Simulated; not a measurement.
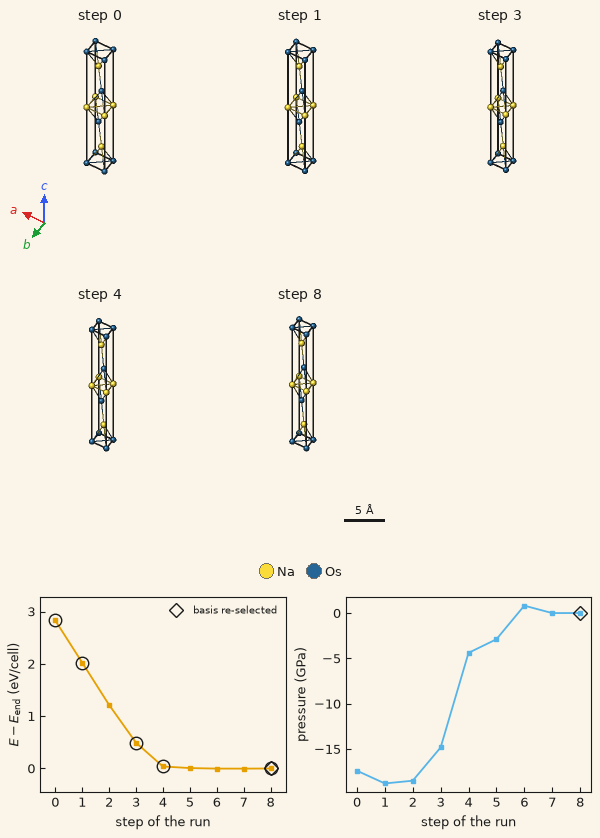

Frames of a relaxation of a crystal of NaOs (a generated structure, set up in R-3m) (coarse preliminary run), marked on the history of the run. A ball-and-stick model of the conventional cell (3 times the calculation's cell), seen from a free direction. Lengths and directions refer to the drawn axes.

All numbers below come from DFT PBE, scalar-relativistic, plane waves, PAW.

Input file:
```yaml
crystal:
  lattice:
    - [1.70620922, 0.98508035, 5.13620587]
    - [-1.70620922, 0.98508035, 5.13620587]
    - [0.0, -1.97016071, 5.13620587]
  atoms:
    - { symbol: Na, position: [0.5, 0.5, 0.5] }
    - { symbol: Os, position: [0.0, 0.0, 0.0] }
basis:
  ecutwfc: 420
kpoints:
  mp_grid: { grid: [6, 6, 6] }
hamiltonian:
  xc: pbe
scf:
  occupations: { method: gaussian, width: 0.1 }
  lower_state_search: "off"
output:
  forces: true
  stress: true
  eigenvalues: true
relax:
  adjacent_minimum: "off"
  f_tol: 0.04
  max_steps: 70
  cell: { stress_tol: 0.4 }
```

Run as
```bash
dft run input.yaml --threads 1 --pin off --max-ram 2048MiB --backend cpu --events-out ev --progress --plain --runs-dir out
```

Q: What happens along the run?

A: After 7 accepted moves (8 points after the start) the energy has fallen by 2.829 eV per cell of the calculation. All forces vanish by symmetry, so only the cell relaxes. The pressure goes from −17.38 to 0.01 GPa. At 1 point the geometry stayed and the basis and grid were re-selected for the new cell (energy shift of 2.5 meV per cell of the calculation at most each time). No atom moves by more than 0.005 Å relative to the cell. The drawn cell changes as follows: a = b 3.412 → 2.692 Å (−21.1 %), c 15.409 → 15.755 Å (+2.2 %); the volume changes by −36.4 %. Some distances before and after: Os2–Os2 3.412 → 2.692 Å, Na1–Na1 3.412 → 2.692 Å, Na1–Os2 3.237 → 3.051 Å. The space group stays R-3m (No. 166). Energy changes below include the shifts from bases selected anew. From step 0 to 1: volume −9.9 %, energy −0.804 eV per cell of the calculation. From step 1 to 3: volume −19.6 %, energy −1.532 eV per cell of the calculation. From step 3 to 4: volume −10.3 %, energy −0.455 eV per cell of the calculation. From step 4 to 8: volume −2.1 %, energy −38.6 meV per cell of the calculation.

Cost: the PBE cell relaxation behind this (2 atoms in its input) needed 22 s (wall time) on one thread of Arm Neoverse N1, with a peak memory of 0.31 GiB. The host was shared with other jobs. The program was a development build.
